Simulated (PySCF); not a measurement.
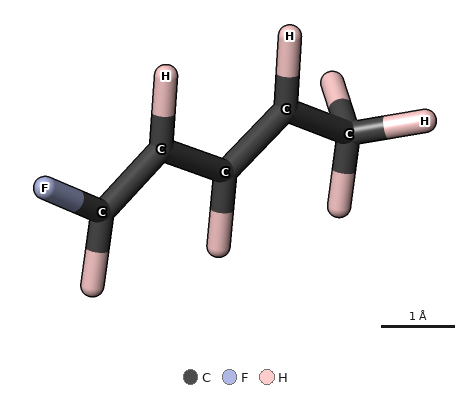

*The input geometry (stick view, seen at a tilt).*

## C5H7F: geometry relaxation

System: C5H7F.
Method: PBE0-D3(BJ)/def2-SVP geometry optimisation, gas phase (PySCF 2.14.0).

### Input
```
{"job": {"xc": "PBE0", "basis": "def2-SVP", "d3": "d3bj", "grid": 1, "shake": 0.01, "kind": "geom"}, "charge": 0, "multiplicity": 1}
C     -2.318060    -0.127610    -0.060100
C     -0.966030     0.391930    -0.325070
C      0.131040    -0.184660     0.120740
C      1.509740     0.322790    -0.138590
C      2.572780    -0.271490     0.313660
F      3.796460     0.228870     0.059590
H     -2.832100    -0.325230    -1.005430
H     -2.307320    -0.995860     0.541210
H     -2.926840     0.667110     0.465610
H     -0.893650     1.291170    -0.914520
H      0.079470    -1.082700     0.739630
H      1.570810     1.215950    -0.728600
H      2.589540    -1.147150     0.921540
```

The first line tells a small driver script what to run in PySCF; the rest is the geometry in Å.

Run on 1 CPU thread, shared host.

Command:
```bash
OMP_NUM_THREADS=1 python <driver script> task.json out
```

### What the program printed
```
step   0  E = -293.99372858  max force = 0.066286
step   1  E = -293.99827223  max force = 0.013442
step   2  E = -294.00040426  max force = 0.009172
step   3  E = -293.99965655  max force = 0.012258
step   4  E = -294.00089870  max force = 0.002910
step   5  E = -294.00058347  max force = 0.005595
step   6  E = -294.00105221  max force = 0.001291
step   7  E = -294.00108176  max force = 0.001096
step   8  E = -294.00108477  max force = 0.001130
step   9  E = -294.00111403  max force = 0.000425
step  10  E = -294.00112844  max force = 0.000212
optimisation converged
```

### Trajectory as extended XYZ (Å, eV, eV/Å), 8 of the 11 frames kept, from step=0 to step=10
```
13
Properties=species:S:1:pos:R:3:forces:R:3 step=0 energy=-7999.97684
C    -2.3181   -0.1276   -0.0601   -0.8492   2.1584  -0.3214
C    -0.9660    0.3919   -0.3251   -0.7356  -0.0620  -0.0225
C     0.1310   -0.1847    0.1207    2.6353  -0.0357   0.2758
C     1.5097    0.3228   -0.1386   -3.4086  -0.0963  -0.1668
C     2.5728   -0.2715    0.3137    2.2925   0.4519  -0.0411
F     3.7965    0.2289    0.0596   -0.2904  -0.3622   0.1758
H    -2.8321   -0.3252   -1.0054   -0.2679  -0.1688  -0.1774
H    -2.3073   -0.9959    0.5412   -0.0218  -1.3718   0.8690
H    -2.9268    0.6671    0.4656    0.3063  -0.6533  -0.3547
H    -0.8937    1.2912   -0.9145    0.0927   0.5700  -0.4135
H     0.0795   -1.0827    0.7396   -0.1562  -0.1889   0.0525
H     1.5708    1.2160   -0.7286    0.3106   0.6598  -0.4394
H     2.5895   -1.1471    0.9215    0.0921  -0.9009   0.5637
13
Properties=species:S:1:pos:R:3:forces:R:3 step=1 energy=-8000.10048
C    -2.3069    0.2352    0.3571    0.1112  -0.3369   0.2500
C    -0.9405    0.5176   -0.1577    0.2032   0.1796   0.1177
C     0.1894   -0.1201    0.2020   -0.4386  -0.3487  -0.4463
C     1.4569    0.0680   -0.4681    0.5456   0.4484   0.6912
C     2.5676   -0.5958   -0.1136   -0.6749  -0.6144  -0.2354
F     3.7026   -0.4830   -0.7791    0.3841   0.2389  -0.0103
H    -3.0159    0.0957   -0.4780   -0.0013   0.0406   0.1036
H    -2.3229   -0.6815    0.9826   -0.0232   0.2658  -0.1647
H    -2.6717    1.0711    0.9737   -0.1580   0.0634  -0.0040
H    -0.8554    1.3447   -0.8761   -0.0065  -0.1134  -0.0998
H     0.1191   -0.9371    0.9343    0.0639   0.0717  -0.0006
H     1.5483    0.8593   -1.2195   -0.0656  -0.1448  -0.1543
H     2.5879   -1.4002    0.6391    0.0600   0.2497  -0.0472
13
Properties=species:S:1:pos:R:3:forces:R:3 step=3 energy=-8000.13814
C    -2.2902    0.2649    0.3961    0.0000   0.0127  -0.1066
C    -0.9371    0.4484   -0.2044   -0.3667  -0.0632   0.1999
C     0.1623   -0.2518    0.1172   -0.1118   0.4375  -0.3077
C     1.4480    0.0762   -0.4634   -0.0925  -0.6303   0.2571
C     2.5455   -0.6114   -0.1396    0.2068   0.5970  -0.1872
F     3.7222   -0.2512   -0.6430    0.2694  -0.2892   0.0307
H    -3.0576    0.1186   -0.3809   -0.0335  -0.0195  -0.0290
H    -2.3220   -0.5991    1.0717    0.0038  -0.0672   0.0716
H    -2.6039    1.1552    0.9704    0.0537  -0.0108  -0.0296
H    -0.8419    1.2360   -0.9631    0.0214   0.0397   0.0683
H     0.1084   -1.0673    0.8508    0.0207   0.0779  -0.0290
H     1.5272    0.8951   -1.1873   -0.0028  -0.0398   0.0995
H     2.5977   -1.4398    0.5723    0.0316  -0.0447  -0.0382
13
Properties=species:S:1:pos:R:3:forces:R:3 step=4 energy=-8000.17195
C    -2.3049    0.2523    0.3957    0.0345  -0.0757  -0.0182
C    -0.9549    0.4677   -0.1981   -0.0465   0.0551  -0.0206
C     0.1630   -0.2109    0.1102   -0.0582   0.0549   0.0045
C     1.4629    0.0795   -0.4620    0.1247  -0.0534  -0.1074
C     2.5677   -0.6007   -0.1415    0.0473  -0.0773   0.1497
F     3.7672   -0.3326   -0.6486   -0.1115   0.0784  -0.0728
H    -3.0699    0.1002   -0.3840    0.0122  -0.0115  -0.0065
H    -2.3211   -0.6201    1.0646   -0.0042  -0.0144   0.0304
H    -2.6296    1.1321    0.9780    0.0142   0.0074  -0.0089
H    -0.8772    1.2664   -0.9469    0.0144   0.0405   0.0228
H     0.1080   -1.0235    0.8464    0.0119   0.0142   0.0019
H     1.5509    0.8896   -1.1935   -0.0204   0.0136   0.0136
H     2.5963   -1.4262    0.5765   -0.0182  -0.0318   0.0117
13
Properties=species:S:1:pos:R:3:forces:R:3 step=6 energy=-8000.17612
C    -2.3004    0.2357    0.3929   -0.0135   0.0298   0.0066
C    -0.9576    0.4971   -0.1968    0.0344  -0.0190   0.0276
C     0.1618   -0.1768    0.1155    0.0209  -0.0664  -0.0083
C     1.4668    0.0771   -0.4617   -0.0280   0.0631   0.0342
C     2.5655   -0.6083   -0.1311   -0.0453   0.0113  -0.0607
F     3.7467   -0.3500   -0.6829    0.0297  -0.0168   0.0259
H    -3.0590    0.0723   -0.3909    0.0018  -0.0088   0.0038
H    -2.2932   -0.6453    1.0521    0.0083   0.0141  -0.0024
H    -2.6475    1.0998    0.9857   -0.0238   0.0017  -0.0068
H    -0.8889    1.3090   -0.9326   -0.0020  -0.0086   0.0028
H     0.0985   -0.9857    0.8551   -0.0032  -0.0071  -0.0055
H     1.5660    0.8768   -1.2030    0.0072  -0.0070  -0.0129
H     2.6000   -1.4279    0.5945    0.0136   0.0138  -0.0043
13
Properties=species:S:1:pos:R:3:forces:R:3 step=7 energy=-8000.17693
C    -2.3056    0.2386    0.3976    0.0310  -0.0319   0.0166
C    -0.9568    0.4823   -0.1866    0.0097   0.0564  -0.0393
C     0.1654   -0.1906    0.1178   -0.0362  -0.0423   0.0237
C     1.4661    0.0818   -0.4612   -0.0290   0.0072   0.0005
C     2.5692   -0.6014   -0.1421   -0.0008   0.0073  -0.0224
F     3.7504   -0.3319   -0.6887    0.0083  -0.0046   0.0087
H    -3.0596    0.0698   -0.3894    0.0056  -0.0123  -0.0027
H    -2.3085   -0.6337    1.0675   -0.0022  -0.0023   0.0136
H    -2.6535    1.1121    0.9762    0.0035   0.0008  -0.0101
H    -0.8848    1.2905   -0.9260    0.0024   0.0223   0.0051
H     0.1098   -1.0049    0.8518    0.0038  -0.0033   0.0082
H     1.5566    0.8874   -1.1972    0.0007   0.0003  -0.0017
H     2.6098   -1.4262    0.5769    0.0031   0.0022  -0.0003
13
Properties=species:S:1:pos:R:3:forces:R:3 step=9 energy=-8000.17780
C    -2.3008    0.2284    0.4061   -0.0036   0.0067   0.0014
C    -0.9571    0.4874   -0.1827   -0.0100  -0.0107   0.0081
C     0.1645   -0.1886    0.1165    0.0013   0.0103  -0.0219
C     1.4621    0.0894   -0.4666    0.0138  -0.0109  -0.0071
C     2.5664   -0.5951   -0.1546    0.0185  -0.0020   0.0201
F     3.7494   -0.3237   -0.6969   -0.0145   0.0076  -0.0125
H    -3.0532    0.0412   -0.3785    0.0009  -0.0108  -0.0001
H    -2.2898   -0.6380    1.0836    0.0028   0.0009   0.0064
H    -2.6611    1.1018    0.9768   -0.0037   0.0004  -0.0048
H    -0.8902    1.3007   -0.9171    0.0015   0.0072   0.0121
H     0.1118   -1.0057    0.8478    0.0001   0.0006  -0.0030
H     1.5488    0.8978   -1.1999   -0.0031   0.0040   0.0034
H     2.6081   -1.4218    0.5621   -0.0040  -0.0033  -0.0022
13
Properties=species:S:1:pos:R:3:forces:R:3 step=10 energy=-8000.17820
C    -2.3015    0.2211    0.4128    0.0037  -0.0024   0.0067
C    -0.9592    0.4865   -0.1762    0.0036   0.0057  -0.0089
C     0.1656   -0.1874    0.1159   -0.0028  -0.0109   0.0069
C     1.4619    0.0942   -0.4686   -0.0084   0.0022  -0.0030
C     2.5691   -0.5888   -0.1630   -0.0051   0.0071  -0.0078
F     3.7466   -0.3114   -0.7137    0.0030  -0.0033   0.0034
H    -3.0509    0.0207   -0.3716    0.0030  -0.0080   0.0009
H    -2.2843   -0.6401    1.0971    0.0015   0.0017   0.0047
H    -2.6704    1.0959    0.9757   -0.0018  -0.0008  -0.0045
H    -0.8964    1.3039   -0.9064    0.0008   0.0073   0.0069
H     0.1166   -1.0076    0.8438   -0.0005  -0.0026  -0.0015
H     1.5451    0.9058   -1.1987    0.0007   0.0021  -0.0005
H     2.6165   -1.4190    0.5494    0.0025   0.0018  -0.0032
```

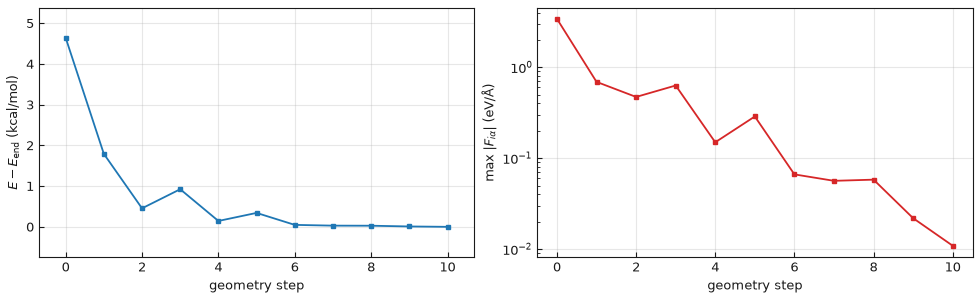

*Progress of the relaxation, step by step (steps are counted from 0).*

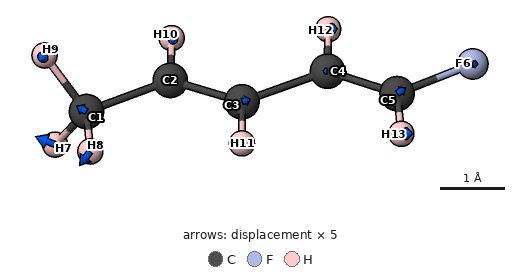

*The starting structure with the displacements as blue arrows, magnified 5 times (ball-and-stick view, seen at an oblique angle). The two geometries are laid on each other by the best rigid fit.*

The energy falls by 4.64 kcal/mol in 10 geometry steps. Largest force component: 3.4 eV/Å at the start, 0.011 eV/Å at the end. The largest move after the best rigid fit is that of H7, 0.070 Å. By element the largest moves are H 0.070 Å, C 0.039 Å, F 0.020 Å. Distances before and after: C1–H8 1.056 → 1.100 Å, C3–C4 1.492 → 1.450 Å, C4–C5 1.299 → 1.336 Å, C1–H9 1.131 → 1.104 Å. Among the angles that change: C5–C4–H12 121.7° → 117.9°, C3–C4–H12 115.6° → 118.7°, H7–C1–H8 110.4° → 108.1°. (Atoms are counted from 1 in the order of the input.)

### Summary

- outcome: converged
- total energy: −294.001128 hartree
- dipole moment: 1.62 D
- point group: C1
- wall time: 79 s
- peak memory: 0.5 GiB

Hardware used: one thread of Arm Neoverse N1. The machine was shared with other jobs.
